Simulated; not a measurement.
# States layer by layer in S/Ru(0001)

The density of states of S/Ru(0001), projected onto the atoms of each layer (PBE, 6 × 6 k-points in the plane). Symbols along the top name the layers, the dashed line is the Fermi level. The brightest or darkest 1 % of values share one colour.

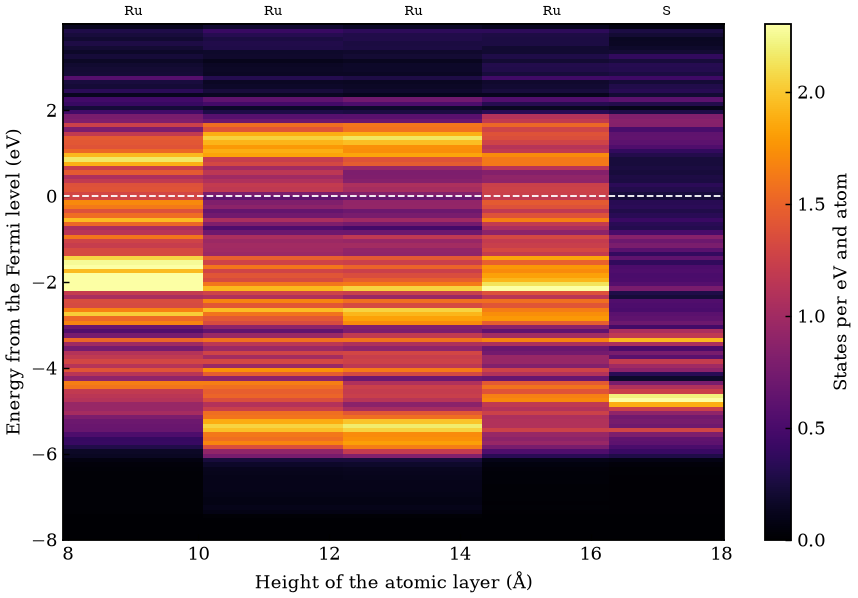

Within 1 eV of the Fermi level the Ru layer at 9.0 Å has the most states, 1.49 per eV and atom, and the S layer at 17.2 Å (one atom a cell, where full layers have four) the fewest, 0.33. There is one S atom to 25.3 Å² of surface. S sits on the upper face alone, in fcc hollows; whether it would rather sit elsewhere isn't told here. The lower face is bare.

Unless a measurement is named, the values are calculated.

The run (relaxation of atoms and DOS, PBE, Ru16S, 17 atoms, k-mesh 6×6×1, cutoff 420 eV) took 2.6 min on 4 threads of Arm Neoverse V1, shared host.
